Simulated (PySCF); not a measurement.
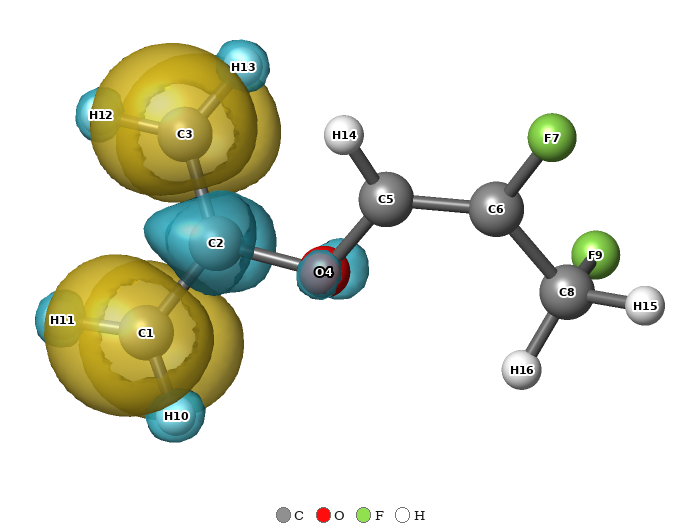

Figure 1: C$_{6}$H$_{7}$F$_{2}$O (SMILES [CH2]C(=C)O/C=C(/F)CF) (doublet). Isosurfaces of the spin density at +0.015 (yellow) and −0.015 e/Å³ (cyan), seen at a tilt.

Geometry: GFN2-xTB.

The calculation used PySCF, UKS B3LYP, pcH-1 on C F H O, non-relativistic, mean-field spin-orbit, GIAO.

```yaml
atoms:
  - { symbol: C, position_ang: [2.3178, 0.8357, -1.1902] }
  - { symbol: C, position_ang: [1.5788, 0.0236, -0.3553] }
  - { symbol: C, position_ang: [2.0966, -1.0594, 0.3172] }
  - { symbol: O, position_ang: [0.2368, 0.3502, -0.2781] }
  - { symbol: C, position_ang: [-0.4526, 0.0299, 0.8359] }
  - { symbol: C, position_ang: [-1.7841, 0.0189, 0.8506] }
  - { symbol: F, position_ang: [-2.4037, -0.2256, 2.0327] }
  - { symbol: C, position_ang: [-2.6969, 0.2560, -0.3083] }
  - { symbol: F, position_ang: [-2.9300, -0.9110, -1.0075] }
  - { symbol: H, position_ang: [1.8539, 1.6616, -1.6939] }
  - { symbol: H, position_ang: [3.3545, 0.6329, -1.3705] }
  - { symbol: H, position_ang: [3.1425, -1.2822, 0.2375] }
  - { symbol: H, position_ang: [1.4842, -1.7233, 0.8978] }
  - { symbol: H, position_ang: [0.1059, -0.1673, 1.7437] }
  - { symbol: H, position_ang: [-3.6715, 0.6139, 0.0362] }
  - { symbol: H, position_ang: [-2.2398, 0.9550, -1.0146] }
```

Where is the unpaired spin?

Answer. The unpaired spin (1 electron) lies mostly on C1 (about 0.5) and C3 (about 0.4), in electrons by Hirshfeld's partition.

Timing: the PySCF run behind this (16 atoms in its input) took 69 s of wall time on one thread of Arm Neoverse V2, with a peak memory of 0.97 GiB. The host was shared with other jobs.
